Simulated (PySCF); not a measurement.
NMR shielding calculation of Si₂₈H₄₂

The run: NMR shielding calculation of Si₂₈H₄₂. Method and program: GIAO KT3/pcSseg-1 NMR shielding, non-relativistic, gas phase (PySCF 2.14.0).

The geometry comes from this level: GFN2-xTB. Figures and captions count atoms from 1; the log counts them from 0 in places.

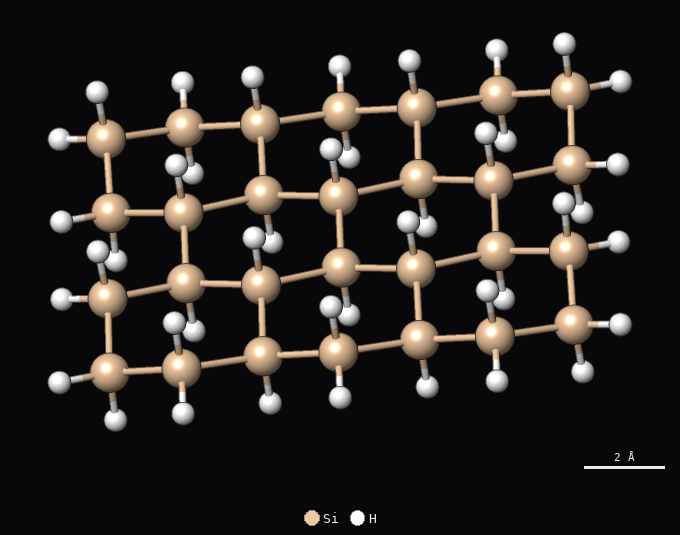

Figure 1. The input geometry (ball-and-stick view, seen at a tilt).

Input file
```
{"job": {"kind": "nmr", "xc": "KT3", "basis": "pcSseg-1", "pop": false}, "charge": 0, "multiplicity": 1}
Si     0.000933     1.146584    -0.280273
Si    -1.975277     2.301231     0.268633
Si    -3.952170     1.141318    -0.272837
Si    -3.952240    -1.139990     0.272334
Si    -1.974596    -2.301167    -0.268508
Si     0.000933    -1.145028     0.281197
Si     5.915562     4.531018    -0.362699
Si     3.994314     5.642494     0.333203
Si     1.997160     4.594290    -0.291943
Si     1.975266     2.301499     0.269992
Si     3.951735     1.141125    -0.271503
Si     5.878165     2.314924     0.338345
Si    -5.877426    -2.315085    -0.340243
Si    -5.915430    -4.530318     0.361475
Si    -3.993999    -5.641716    -0.333505
Si    -1.997128    -4.594616     0.293486
Si     1.976108    -2.301291    -0.267603
Si     3.952240    -1.140498     0.272901
Si     5.877204    -2.314171    -0.340904
Si     1.997416    -4.594893     0.294565
Si     3.995050    -5.641483    -0.333524
Si     5.916309    -4.528868     0.362614
Si     0.000844     5.631181     0.330342
Si    -1.996549     4.594759    -0.291962
Si    -0.000079    -5.630748    -0.328158
Si    -3.994519     5.642520     0.334855
Si    -5.915909     4.530582    -0.359745
Si    -5.877455     2.315180     0.339564
H      0.001250     1.144946    -1.771762
H     -1.965907     2.309795     1.759020
H     -3.946880     1.157080    -1.762426
H     -3.946782    -1.155990     1.762135
H     -1.964949    -2.310605    -1.759031
H     -0.000332    -1.144224     1.772759
H      5.954960     4.550661    -1.836179
H      7.150605     5.243511     0.006106
H      3.991911     5.692206     1.807360
H      4.003075     7.066117    -0.041960
H      2.000604     4.581869    -1.779982
H      1.965868     2.310147     1.760145
H      3.946290     1.156557    -1.761099
H      5.941799     2.285981     1.811677
H      7.094200     1.587847    -0.061080
H     -5.940367    -2.285036    -1.813487
H     -7.093404    -1.587430     0.057405
H     -5.956588    -4.550863     1.834714
H     -7.149757    -5.242894    -0.008425
H     -3.989296    -5.689520    -1.807665
H     -4.002663    -7.065599     0.040337
H     -2.001443    -4.581355     1.781430
H      1.965825    -2.310453    -1.757974
H      3.948135    -1.156473     1.762515
H      5.938006    -2.286494    -1.814227
H      7.094125    -1.587379     0.054935
H      2.002125    -4.582195     1.782735
H      3.990657    -5.688771    -1.807974
H      4.003739    -7.065706     0.040032
H      5.954983    -4.548960     1.836161
H      7.150802    -5.242593    -0.005494
H     -0.000224     5.685314     1.804771
H      0.000234     7.054373    -0.054359
H     -2.001175     4.583384    -1.780281
H      0.000242    -5.684039    -1.802634
H      0.000088    -7.053910     0.056706
H     -3.990300     5.690762     1.809143
H     -4.002508     7.066578    -0.039391
H     -5.956635     4.552063    -1.832808
H     -7.149838     5.243259     0.010734
H     -5.938943     2.284862     1.812763
H     -7.093487     1.587999    -0.058538
```

The first line tells a small driver script what to run in PySCF; the rest is the geometry in Å.

Hardware: 4 CPU threads, shared host.

Launched with:
```bash
OMP_NUM_THREADS=4 python <driver script> task.json out
```

The program's output
```
start: PBE on a coarse grid of 67959 points
cycle   1  E = -8126.6215524069  dE =  9.156e-01  |g| = 4.562e-01  |ddm| = 8.303e+00
cycle   2  E = -8126.6605195322  dE = -3.897e-02  |g| = 2.760e-01  |ddm| = 9.556e-01
cycle   3  E = -8126.6772459053  dE = -1.673e-02  |g| = 1.159e-01  |ddm| = 6.123e-01
cycle   4  E = -8126.6829351087  dE = -5.689e-03  |g| = 2.240e-02  |ddm| = 3.119e-01
cycle   5  E = -8126.6830888915  dE = -1.538e-04  |g| = 1.268e-02  |ddm| = 7.336e-02
cycle   6  E = -8126.6831463946  dE = -5.750e-05  |g| = 4.103e-03  |ddm| = 3.104e-02
final grid: 508722 points
cycle   7  E = -8196.0906807196  dE = -1.518e-01  |g| = 6.351e-01  |ddm| = 1.607e+00
cycle   8  E = -8196.1061992595  dE = -1.552e-02  |g| = 2.993e-01  |ddm| = 7.384e-01
cycle   9  E = -8196.1119018216  dE = -5.703e-03  |g| = 4.208e-02  |ddm| = 3.200e-01
cycle  10  E = -8196.1125808454  dE = -6.790e-04  |g| = 1.228e-02  |ddm| = 1.027e-01
cycle  11  E = -8196.1126354723  dE = -5.463e-05  |g| = 2.976e-03  |ddm| = 3.308e-02
cycle  12  E = -8196.1126406425  dE = -5.170e-06  |g| = 1.026e-03  |ddm| = 1.006e-02
cycle  13  E = -8196.1126367208  dE =  3.922e-06  |g| = 3.636e-04  |ddm| = 3.276e-03
cycle  14  E = -8196.1126386442  dE = -1.923e-06  |g| = 7.130e-05  |ddm| = 8.440e-04
converged SCF energy = -8196.1126386442

GIAO shielding tensors (ppm)
atom      isotropic    diamagn.    paramagn.     s11        s22        s33       span
  0 Si     455.757     888.984    -433.226    409.543    478.739    478.989     69.446
  1 Si     461.276     888.828    -427.552    416.639    481.548    485.643     69.004
  2 Si     465.588     887.989    -422.401    425.389    482.482    488.892     63.502
  3 Si     465.444     887.984    -422.539    425.238    482.407    488.688     63.450
  4 Si     461.101     888.833    -427.731    416.457    481.277    485.570     69.113
  5 Si     455.676     888.980    -433.304    409.414    478.686    478.928     69.514
  6 Si     471.872     883.385    -411.513    448.701    475.855    491.060     42.360
  7 Si     468.434     883.462    -415.028    444.017    469.055    492.230     48.213
  8 Si     468.219     887.601    -419.381    433.265    482.656    488.737     55.472
  9 Si     461.384     888.833    -427.449    416.866    481.588    485.699     68.833
 10 Si     465.677     887.978    -422.301    425.482    482.565    488.984     63.501
 11 Si     470.618     885.252    -414.635    451.903    468.599    491.351     39.448
 12 Si     470.662     885.258    -414.596    452.026    468.406    491.553     39.527
 13 Si     471.962     883.385    -411.423    448.764    475.929    491.192     42.428
 14 Si     468.485     883.482    -414.997    444.078    469.200    492.177     48.099
 15 Si     468.131     887.622    -419.491    433.097    482.644    488.652     55.555
 16 Si     461.220     888.840    -427.620    416.566    481.507    485.586     69.020
 17 Si     465.614     887.980    -422.366    425.431    482.555    488.857     63.426
 18 Si     470.691     885.252    -414.561    452.066    468.541    491.466     39.400
 19 Si     467.919     887.607    -419.688    432.907    482.439    488.411     55.504
 20 Si     468.276     883.474    -415.197    443.882    468.938    492.009     48.127
 21 Si     471.846     883.386    -411.540    448.640    475.833    491.065     42.425
 22 Si     463.318     884.352    -421.035    432.369    468.505    489.078     56.709
 23 Si     467.981     887.596    -419.615    432.867    482.450    488.627     55.760
 24 Si     463.318     884.356    -421.038    432.340    468.648    488.967     56.628
 25 Si     468.337     883.477    -415.140    443.879    469.033    492.099     48.219
 26 Si     472.022     883.388    -411.367    448.883    475.990    491.191     42.307
 27 Si     470.777     885.267    -414.490    452.121    468.747    491.465     39.344
 28 H       27.603      37.954     -10.351     26.954     27.056     28.799      1.845
 29 H       27.809      37.439      -9.630     26.851     27.120     29.457      2.605
 30 H       27.946      36.046      -8.100     26.005     27.399     30.435      4.430
 31 H       27.943      36.046      -8.103     26.003     27.400     30.425      4.423
 32 H       27.806      37.442      -9.636     26.847     27.116     29.455      2.608
 33 H       27.601      37.954     -10.353     26.954     27.054     28.796      1.842
 34 H       28.186      30.773      -2.587     25.350     26.252     32.958      7.608
 35 H       28.008      27.779       0.230     23.345     25.088     35.592     12.247
 36 H       28.196      30.792      -2.596     25.278     26.620     32.690      7.412
 37 H       28.103      28.800      -0.696     22.921     26.298     35.091     12.169
 38 H       28.012      34.719      -6.707     25.678     27.169     31.190      5.511
 39 H       27.812      37.438      -9.626     26.852     27.117     29.468      2.616
 40 H       27.948      36.046      -8.098     26.008     27.404     30.430      4.422
 41 H       28.256      32.122      -3.866     25.207     27.002     32.560      7.354
 42 H       28.077      31.213      -3.136     22.170     27.767     34.293     12.123
 43 H       28.259      32.129      -3.870     25.209     27.004     32.564      7.355
 44 H       28.081      31.217      -3.136     22.173     27.771     34.298     12.126
 45 H       28.190      30.770      -2.580     25.350     26.252     32.967      7.617
 46 H       28.012      27.776       0.236     23.348     25.091     35.598     12.249
 47 H       28.197      30.808      -2.611     25.281     26.624     32.686      7.404
 48 H       28.105      28.814      -0.709     22.920     26.300     35.094     12.174
 49 H       28.012      34.734      -6.722     25.679     27.166     31.192      5.513
 50 H       27.809      37.447      -9.638     26.850     27.122     29.454      2.604
 51 H       27.947      36.041      -8.095     26.001     27.403     30.436      4.435
 52 H       28.260      32.126      -3.866     25.216     27.000     32.563      7.348
 53 H       28.082      31.215      -3.133     22.173     27.770     34.303     12.130
 54 H       28.009      34.721      -6.713     25.675     27.160     31.190      5.516
 55 H       28.193      30.805      -2.613     25.280     26.618     32.679      7.399
 56 H       28.099      28.812      -0.713     22.918     26.294     35.086     12.168
 57 H       28.187      30.774      -2.587     25.347     26.256     32.957      7.610
 58 H       28.008      27.781       0.227     23.345     25.086     35.592     12.247
 59 H       28.085      32.594      -4.508     24.834     27.481     31.941      7.107
 60 H       28.082      30.869      -2.787     22.297     27.169     34.781     12.484
 61 H       28.007      34.716      -6.709     25.674     27.163     31.183      5.509
 62 H       28.084      32.598      -4.515     24.833     27.484     31.935      7.103
 63 H       28.080      30.870      -2.790     22.294     27.168     34.779     12.485
 64 H       28.194      30.806      -2.612     25.277     26.622     32.683      7.406
 65 H       28.101      28.812      -0.711     22.919     26.296     35.086     12.167
 66 H       28.193      30.773      -2.580     25.355     26.253     32.970      7.615
 67 H       28.015      27.782       0.233     23.348     25.094     35.602     12.254
 68 H       28.260      32.135      -3.875     25.212     27.009     32.560      7.349
 69 H       28.083      31.221      -3.138     22.173     27.772     34.303     12.130
```

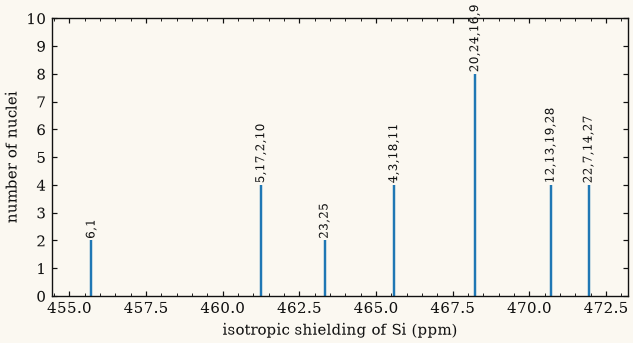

Figure 2. Isotropic shieldings of the silicon nuclei in this fixed geometry, labelled by atom number; shielding grows to the right, so chemical shift grows to the left. The least shielded is Si6 (455.7 ppm), the most shielded Si27 (472.0 ppm).

Key numbers

```json
{"quantity": "outcome", "value": "converged"}
{"quantity": "total energy", "value": "−8196.112639 hartree"}
{"quantity": "HOMO", "value": "−6.31 eV"}
{"quantity": "LUMO", "value": "−2.52 eV"}
{"quantity": "dipole moment", "value": "0.00 D"}
{"quantity": "isotropic shielding, Si", "value": "455.7 to 472.0 ppm"}
{"quantity": "isotropic shielding, H", "value": "27.6 to 28.3 ppm"}
{"quantity": "wall time", "value": "48 s (CPU time 2.7 min)"}
{"quantity": "peak memory", "value": "2.3 GiB"}
```

Hardware: 4 threads of Intel Xeon Platinum 8375C. The machine was shared with other jobs.
